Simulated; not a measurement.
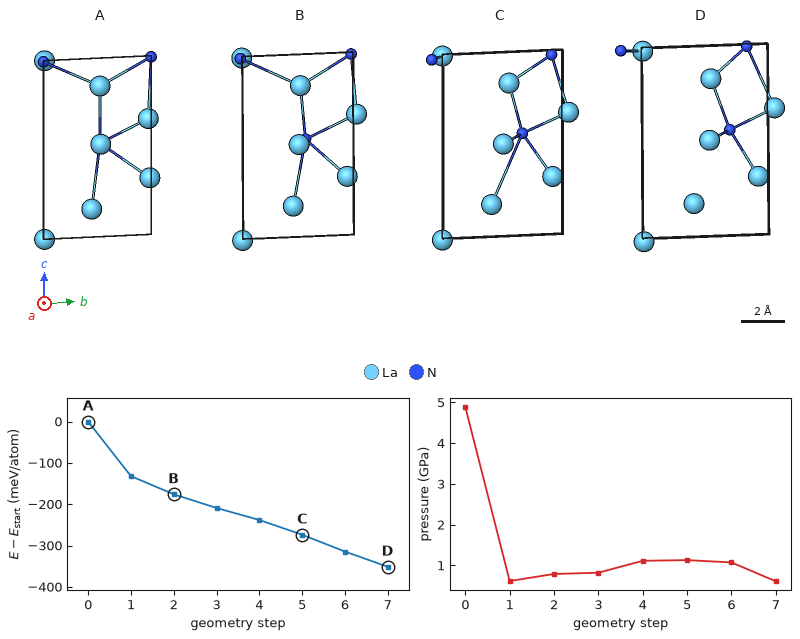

Frames of a relaxation of a crystal of La$_{3}$N (a generated structure, set up in P1) (coarse preliminary run), marked on the history of the run. A ball-and-stick model of the cell of the calculation, seen along the a axis.

Method: DFT PBE, scalar-relativistic, plane waves, PAW.

Input file:
```yaml
crystal:
  lattice:
    - [0.0589837862, -0.0426289628, 4.9904485177]
    - [5.0637128159, 0.1141090453, 0.0610002319]
    - [0.1976426642, 8.3957870569, -0.0763597033]
  atoms:
    - { symbol: La, position: [0.5254744472, 0.9880486093, 0.3168748872] }
    - { symbol: La, position: [0.5013148026, 0.5246380381, 0.8432779602] }
    - { symbol: La, position: [0.5374983906, 0.4478622258, 0.1564603126] }
    - { symbol: La, position: [0.4743206619, -0.0262452036, 0.6488742183] }
    - { symbol: La, position: [0.0236522304, 1.0093690186, -0.0006815223] }
    - { symbol: La, position: [-0.041001657, 0.532169444, 0.5173562091] }
    - { symbol: "N", position: [0.5241926325, -0.0001608, -0.0060763527] }
    - { symbol: "N", position: [0.4545484918, 0.5243186678, 0.5239142876] }
basis:
  ecutwfc: 420
kpoints:
  mp_grid: { grid: [4, 4, 4] }
hamiltonian:
  xc: pbe
scf:
  occupations: { method: gaussian, width: 0.2 }
  lower_state_search: "off"
output:
  forces: true
  stress: true
  eigenvalues: true
relax:
  adjacent_minimum: "off"
  f_tol: 0.025
  max_steps: 60
  cell: { stress_tol: 0.25 }
```

Launched with:
```bash
dft run input.yaml --threads 1 --pin off --max-ram 2560MiB --backend cpu --events-out ev --progress --plain --runs-dir out
```

> Describe the path.

The run was cut off at its time limit before the relaxation converged, so the last structure is only a point on the way. The atom that moves furthest relative to the cell is N8 (1.09 Å roughly along [1 3 1]). By element the largest moves are N 1.09 Å, La 0.50 Å. Cell: a 4.991 → 4.363 Å (−12.6 %), b 5.065 → 5.926 Å (+17.0 %), c 8.398 → 8.961 Å (+6.7 %), α 87.4° → 88.3°, β 91.0° → 89.5°, γ 88.6° → 90.3°. Volume +9.2 %. Near-neighbour distances that change, for instance: La2–N7 2.890 → 4.435 Å, La3–N7 2.703 → 3.821 Å, La4–N8 2.933 → 3.904 Å, La3–N8 3.161 → 3.863 Å. Near contacts open: La2–N7 (2.89 → 4.44 Å), La3–N7 (2.70 → 3.82 Å), La4–N8 (2.93 → 3.90 Å). Among the angles between lasting bonds that change: La6–N8–La6 177.0° → 128.2°, N8–La6–N8 177.0° → 128.2°, N7–La5–N7 176.9° → 130.6°. The space group stays P1 (No. 1). The energy falls by 351 meV per atom in 7 geometry steps. The largest force component goes from 2.4 to 0.52 eV/Å. The pressure goes from 4.89 to 0.61 GPa. From step 0 to 2: La4 moves most (0.31 Å), volume +3.7 %, energy −176 meV per atom. From step 2 to 5: N8 moves most (0.60 Å), volume +3.1 %, energy −97.7 meV per atom. From step 5 to 7: N7 moves most (0.45 Å), volume +2.2 %, energy −77.6 meV per atom.

```json
{"step": "0", "E − E(0), meV/atom": "0.00", "largest force component, eV/Å": "2.3958", "pressure, GPa": "4.89", "volume, Å³/atom": "26.500"}
{"step": "1", "E − E(0), meV/atom": "-132.07", "largest force component, eV/Å": "0.4549", "pressure, GPa": "0.62", "volume, Å³/atom": "27.443"}
{"step": "2", "E − E(0), meV/atom": "-176.00", "largest force component, eV/Å": "0.4911", "pressure, GPa": "0.79", "volume, Å³/atom": "27.482"}
{"step": "3", "E − E(0), meV/atom": "-209.08", "largest force component, eV/Å": "0.3420", "pressure, GPa": "0.82", "volume, Å³/atom": "27.662"}
{"step": "4", "E − E(0), meV/atom": "-238.24", "largest force component, eV/Å": "0.5126", "pressure, GPa": "1.12", "volume, Å³/atom": "27.920"}
{"step": "5", "E − E(0), meV/atom": "-273.73", "largest force component, eV/Å": "0.3346", "pressure, GPa": "1.13", "volume, Å³/atom": "28.329"}
{"step": "6", "E − E(0), meV/atom": "-314.53", "largest force component, eV/Å": "0.4919", "pressure, GPa": "1.08", "volume, Å³/atom": "28.679"}
{"step": "7", "E − E(0), meV/atom": "-351.33", "largest force component, eV/Å": "0.5183", "pressure, GPa": "0.61", "volume, Å³/atom": "28.947"}
```

The PBE cell relaxation behind this (8 atoms in its input) was stopped at its time limit after 6.7 min of wall time on one thread of Arm Neoverse V2, with a peak memory of 0.55 GiB. The host was shared with other jobs. The program was a development build.
